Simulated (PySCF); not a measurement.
**NMR shielding calculation, with input and output: Si3H3S2Cl5**

The run: NMR shielding calculation of Si3H3S2Cl5, SMILES Cl[SiH](Cl)S[SiH](Cl)S[SiH](Cl)Cl. Method and program: GIAO wB97X-D/6-31G* NMR shielding, non-relativistic, gas phase (PySCF 2.14.0).

The geometry comes from this level: GFN2-xTB. Figures and captions count atoms from 1; the log counts them from 0 in places.

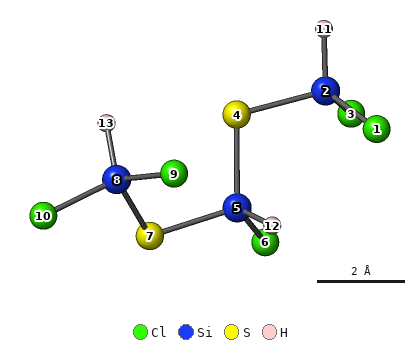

Figure 1. The structure as given in the input (ball-and-stick view, seen at a tilt; atoms are numbered from 1 in the order of the input).

**Input file**
```
{"job": {"xc": "wB97X-D", "basis": "6-31G*", "kind": "nmr", "pop": false}, "charge": 0, "multiplicity": 1}
Cl    -3.074414     1.558685     0.703009
Si    -2.744270    -0.417075     0.839180
Cl    -3.814313    -1.372820    -0.557818
S     -0.637444    -0.832517     0.623550
Si    -0.073066     0.151020    -1.215980
Cl    -1.079765    -0.558388    -2.785110
S      2.012679    -0.229080    -1.542024
Si     2.935251     0.087228     0.395089
Cl     2.261740     1.797955     1.202913
Cl     4.899516     0.189351     0.056556
H     -3.009231    -0.913210     2.171361
H     -0.280693     1.575526    -1.043847
H      2.599623    -1.036189     1.243591
```

The first line tells a small driver script what to run in PySCF; the rest is the geometry in Å.

Hardware: 1 CPU thread, shared host.

Command:
```bash
OMP_NUM_THREADS=1 python <driver script> task.json out
```

**What the program printed**
```
coarse grid: 18104 points
cycle   1  E = -3967.7469479565  dE =  1.503e+00  |g| = 6.796e-01  |ddm| = 3.834e+00
cycle   2  E = -3967.8130838012  dE = -6.614e-02  |g| = 5.583e-01  |ddm| = 1.744e+00
cycle   3  E = -3967.9052754288  dE = -9.219e-02  |g| = 2.764e-02  |ddm| = 7.530e-01
cycle   4  E = -3967.9056102338  dE = -3.348e-04  |g| = 1.359e-02  |ddm| = 6.911e-02
cycle   5  E = -3967.9056799710  dE = -6.974e-05  |g| = 3.096e-03  |ddm| = 2.829e-02
cycle   6  E = -3967.9056846722  dE = -4.701e-06  |g| = 8.418e-04  |ddm| = 7.849e-03
final grid: 134120 points
cycle   7  E = -3967.7920190559  dE = -5.137e-05  |g| = 6.379e-03  |ddm| = 3.392e-02
cycle   8  E = -3967.7920263801  dE = -7.324e-06  |g| = 4.018e-03  |ddm| = 1.608e-02
cycle   9  E = -3967.7920309621  dE = -4.582e-06  |g| = 4.751e-04  |ddm| = 6.073e-03
cycle  10  E = -3967.7920310395  dE = -7.742e-08  |g| = 1.228e-04  |ddm| = 7.977e-04
cycle  11  E = -3967.7920310489  dE = -9.357e-09  |g| = 2.303e-05  |ddm| = 3.884e-04
cycle  12  E = -3967.7920310492  dE = -3.311e-10  |g| = 9.464e-06  |ddm| = 7.669e-05
```

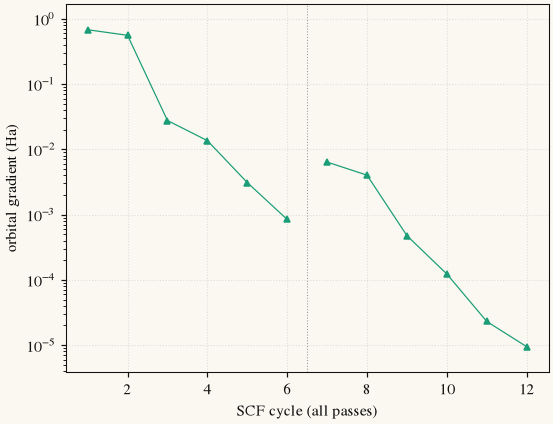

Figure 2. Convergence of the self-consistent field: orbital gradient against the SCF cycle. The dotted line marks the change from a coarse to the final integration grid. The first 6 cycles use a coarse grid, the final grid takes over at cycle 7, and the field converges after 12 cycles in all.

```
converged SCF energy = -3967.7920310492

GIAO shielding tensors (ppm)
atom      isotropic    diamagn.    paramagn.     s11        s22        s33       span
  0 Cl     875.926    1148.550    -272.623    745.416    894.796    987.567    242.151
  1 Si     384.403     878.847    -494.445    349.843    388.751    414.613     64.770
  2 Cl     861.153    1146.900    -285.747    742.675    881.697    959.087    216.412
  3 S      621.222    1062.126    -440.904    550.913    640.227    672.525    121.611
  4 Si     379.134     880.729    -501.595    348.241    377.475    411.687     63.445
  5 Cl     900.671    1148.523    -247.852    835.778    898.072    968.162    132.384
  6 S      652.361    1059.227    -406.866    547.334    625.479    784.270    236.935
  7 Si     381.331     877.793    -496.462    353.879    389.174    400.940     47.061
  8 Cl     869.895    1149.317    -279.422    783.995    863.151    962.538    178.543
  9 Cl     893.823    1145.202    -251.379    797.769    896.090    987.611    189.842
 10 H       26.687      28.088      -1.402     22.788     23.820     33.452     10.664
 11 H       26.166      31.693      -5.527     22.843     26.194     29.461      6.618
 12 H       26.387      30.322      -3.935     21.782     26.558     30.821      9.039
```

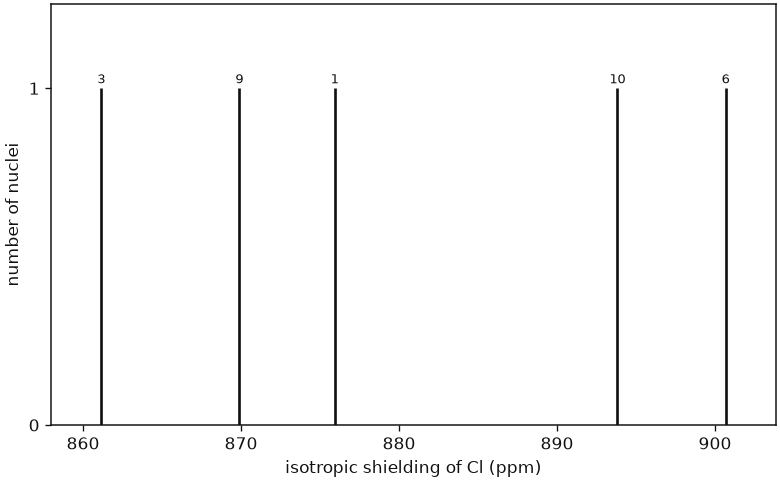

Figure 3. Isotropic shieldings of the chlorine nuclei in this fixed geometry, labelled by atom number; shielding grows to the right, so chemical shift grows to the left. The least shielded is Cl3 (861.2 ppm), the most shielded Cl6 (900.7 ppm).

**Key numbers**

| quantity | value |
| --- | --- |
| outcome | converged |
| total energy | −3967.792031 hartree |
| HOMO | −9.91 eV |
| LUMO | 0.89 eV |
| dipole moment | 1.94 D |
| isotropic shielding, Cl | 861.2 to 900.7 ppm |
| isotropic shielding, Si | 379.1 to 384.4 ppm |
| isotropic shielding, S | 621.2 to 652.4 ppm |
| isotropic shielding, H | 26.2 to 26.7 ppm |
| wall time | 71 s |
| peak memory | 1 GiB |

Hardware: one thread of Arm Neoverse V1. The machine was shared with other jobs.
